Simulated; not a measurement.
## Single-point calculation of CaPb₃

System: CaPb₃ (Pm-3m, 4 atoms in the cell).
Method: DFT, r2SCAN, plane waves, PAW, no spin polarisation.

The structure was built on a prototype by a generator; it need not be a known phase. Figures and captions count atoms from 1; the log counts them from 0 in places.

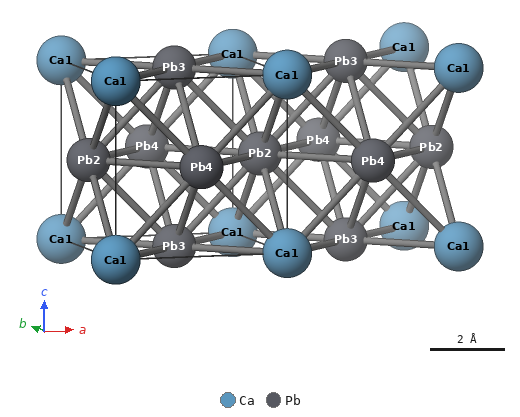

Fig. 1: The structure (ball-and-stick view of the cell of the calculation, repeated 2 × 1 × 1, seen slightly off an axis; atoms are numbered from 1 in the order of the input). An atom can appear more than once, as a periodic image. Near neighbours in the periodic cell (some may lie outside the picture): Ca has 12 Pb at 3.46 Å; Pb has 4 Ca at 3.46 Å and 8 Pb at 3.46 Å.

**Input file**
```yaml
crystal:
  lattice:
    - [4.8910011151, 0.0, 0.0]
    - [0.0, 4.8910011151, 0.0]
    - [0.0, 0.0, 4.8910011151]
  atoms:
    - { symbol: Ca, position: [0.0, 0.0, 0.0] }
    - { symbol: Pb, position: [0.0, 0.5, 0.5] }
    - { symbol: Pb, position: [0.5, 0.5, 0.0] }
    - { symbol: Pb, position: [0.5, 0.0, 0.5] }
basis:
  ecutwfc: 420
  ecutrho_ratio: 4
kpoints:
  mp_grid: { grid: [8, 8, 8] }
hamiltonian:
  xc: r2scan
scf:
  occupations: { method: gaussian, width: 0.05 }
  mixing: { preconditioner: ldos }
output:
  forces: true
  stress: true
```

Machine: 4 threads of Arm Neoverse V1, 24 GiB of memory available, shared host.

Launch command:
```bash
dft run input.yaml --threads 4 --pin off --max-ram 9216MiB --backend cpu --events-out ev --progress --plain --runs-dir out
```

**What the program printed**
```
Warning: basis.ecutwfc = 420 eV is below the records' recommended 500 eV, and the density's cutoff is lower with it unless basis.ecutrho_ratio is high enough to keep the records' density cutoff: compare with a run at a higher cutoff
Warning: basis.ecutrho_ratio = 4 (ecutrho = 1680 eV) is below the records' recommended 2000 eV
Engine: dft, aarch64-unknown-linux-gnu
Pseudopotentials: kind: paw
Pseudopotential: Ca, paw, valence charge 10, recommended cutoff 500 eV (meta_gga), Ca.paw
Pseudopotential: Pb, paw, valence charge 14, recommended cutoff 500 eV (meta_gga), Pb.paw
Functional definition: r2SCAN
  parameter k0 = 0.174
  parameter k1 = 0.065
  parameter a1 = 4.9479
  exchange = r2scan_x(k0 = k0, k1 = k1, a1 = a1)
  correlation = r2scan_c
Crystal: 4 atoms, lattice volume = 117.002 Å³
Basis set: ecut = 420 eV, 2301 PW (Γ), exchange–correlation on 144×144×144 points (64 copies of the dense FFT grid, shifted against one another)
Bands: 30, of which v1, the nominal top of the filled ones, is band 26 counted from 1 (25 counted from 0)
Symmetry: 48 space group operations
Space group: Pm-3m (ITA 221), of the structure as read, at distance tolerance 4.9e-5 Å
k-points: 35 of 512
Non-local potential: Ca, projectors of the file, l = 0: 3, l = 1: 2, l = 2: 2
Non-local potential: Pb, projectors of the file, l = 0: 2, l = 1: 2, l = 2: 2, l = 3: 2
PAW form: soft (Blöchl's): semilocal exchange-correlation on the pseudo side does not see the compensation charge
PAW frozen core: Ca, regenerated for the run's functional (the file was generated under x = pbe(κ = 0.804, μ = 0.2195149727645171), c = pbe(β = 0.06672455060314922))
PAW frozen core: Pb, regenerated for the run's functional (the file was generated under x = pbe(κ = 0.804, μ = 0.2195149727645171), c = pbe(β = 0.06672455060314922))
PAW one-centre angular grid: Ca, 302 points (default); XC on 160 Gauss nodes
PAW one-centre angular grid: Pb, 590 points (default); XC on 160 Gauss nodes
Initial density: superposition of atomic densities (neutral atoms: chi_scale 0, normalization atom), corrected by the library's trained network
Initial wavefunctions: pseudopotential atomic-orbital guess
Functional: x = r2scan, c = r2scan; τ floored in thin density (d = 2e-4 eV/Å³)
SCF iter   1: F=—  HF=-37585.793588 eV  |F-HF|=—  |Δ(HF+E_count)|=         —  Δρ=7.70e-3  dr2=1.01e-1  dr2_τ=9.31e-3  ethr=1.77e-3  ⟨swp⟩=8.9  Hψ=5459  notcnv=0
SCF iter   2: F=—  HF=-37585.835705 eV  |F-HF|=—  |Δ(HF+E_count)|=   4.21e-2  Δρ=4.41e-3  dr2=1.85e-2  dr2_τ=1.33e-3  ethr=1.94e-4  ⟨swp⟩=3.5  Hψ=2495  notcnv=0  defer=4
SCF iter   3: F=—  HF=-37585.831244 eV  |F-HF|=—  |Δ(HF+E_count)|=   4.46e-3  Δρ=1.17e-3  dr2=3.25e-3  dr2_τ=5.25e-5  ethr=3.56e-5  ⟨swp⟩=2.1  Hψ=1957  notcnv=0  defer=4
SCF iter   4: F=—  HF=-37585.831043 eV  |F-HF|=—  |Δ(HF+E_count)|=   2.01e-4  Δρ=3.42e-4  dr2=2.07e-4  dr2_τ=1.24e-5  ethr=6.24e-6  ⟨swp⟩=3.0  Hψ=1944  notcnv=0  defer=4
SCF iter   5: F=—  HF=-37585.831000 eV  |F-HF|=—  |Δ(HF+E_count)|=   4.29e-5  Δρ=3.19e-5  dr2=1.02e-6  dr2_τ=7.84e-8  ethr=3.98e-7  ⟨swp⟩=2.1  Hψ=1959  notcnv=0  defer=4
SCF iter   6: F=—  HF=-37585.831004 eV  |F-HF|=—  |Δ(HF+E_count)|=   4.37e-6  Δρ=8.37e-6  dr2=1.51e-7  dr2_τ=3.85e-9  ethr=1.92e-10  ⟨swp⟩=5.3  Hψ=4116  notcnv=0
SCF iter   7: F=-37585.831004 eV  HF=-37585.831004 eV  |F-HF|=1.01e-8  |Δ(HF+E_count)|=   1.42e-7  Δρ=2.58e-6  dr2=1.15e-8  dr2_τ=2.21e-10  ethr=1.92e-10  ⟨swp⟩=4.7  Hψ=3308  notcnv=0
SCF 1 converged in 7 iterations: F = -37585.831004 eV  dr2 = 1.15e-8
  greatest PAW one-centre occupation: 0.995 electrons in one spin orbital (limit 2), on the Ca atom at site 0 (counted from 0), in its partial waves of l = 0
SCF converged after 7 iterations
Free energy (F): -37585.831004 eV
Harris-Foulkes:  -37585.831004 eV  (|F-HF|=1.01e-8)
Internal energy: -37585.828474 eV  (E = F + TS)
E sigma→0 (E₀):  -37585.829739 eV
Entropy (-TS):   -0.002530 eV (-0.633 meV/atom)
Fermi energy:    10.520967 eV
--- Per-component energies (eV) ---
  E_band       = -275.855172
  E_kinetic    = 1146.891987
  E_local      = -3782.419468  (includes V_loc(G=0)·N_el)
  E_nonlocal   = 1114.332957
  E_hartree    = 1465.071638
  E_xc         = -760.280622
  E_vxc        = -629.139113  (∫ρ·V_xc dr)
  E_paw        = -32169.832691  (= ΣΔE_a)
  E_vpaw       = -1099.926767  (= ΣTr[D̂ρ^β])
  E_aug_tail   = 0.000131  (compensation charges beyond the density's cutoff)
  E_vtau       = 44.262859  (kinetic-family band-sum trace: ∫τ·v_τ [+ j·A + Jᵃ·Aᵃ] dr)
  E_ewald      = -4602.268249
  E_core_change = 2.675842  (= ΣΔE_core)
  E_smearing   = -0.002530  (= −TS)
  E_closure    = 0.000000  (closes the sum)
  Σ components = -37585.831004   (vs F -37585.831004, Δ=0.00e0)
--- Forces (eV/Å), atoms counted from 1 ---
  atom   1  Ca     0.00000000    -0.00000000    -0.00000000
  atom   2  Pb     0.00000000     0.00000000     0.00000000
  atom   3  Pb    -0.00000000     0.00000000    -0.00000000
  atom   4  Pb     0.00000000    -0.00000000     0.00000000
  max |Σ_I F_I| component: 5.08e-29 eV/Å
--- Stress (GPa, compression-positive) ---
        0.671542      -0.000000       0.000000
       -0.000000       0.671542       0.000000
        0.000000       0.000000       0.671542
  P = ⅓ Tr σ = 0.6715 GPa (6.715 kbar)
```

**Key numbers**

```tsv
quantity	value
outcome	converged
space group (tolerance 0.01 Å)	Pm-3m (221)
electrons treated	52
free energy	−37585.8310 eV
Fermi energy	10.521 eV
pressure	0.67 GPa
largest force (length of the vector)	under 0.001 eV/Å
wall time	4.3 s (CPU time 16 s)
peak memory	0.63 GiB
```

Settings chosen away from the usual ones: scf.mixing.preconditioner = "ldos", hamiltonian.xc = "r2scan". Warnings of the run: the cutoff is below the recommended one. Spin–orbit coupling is left out, which matters for Pb.
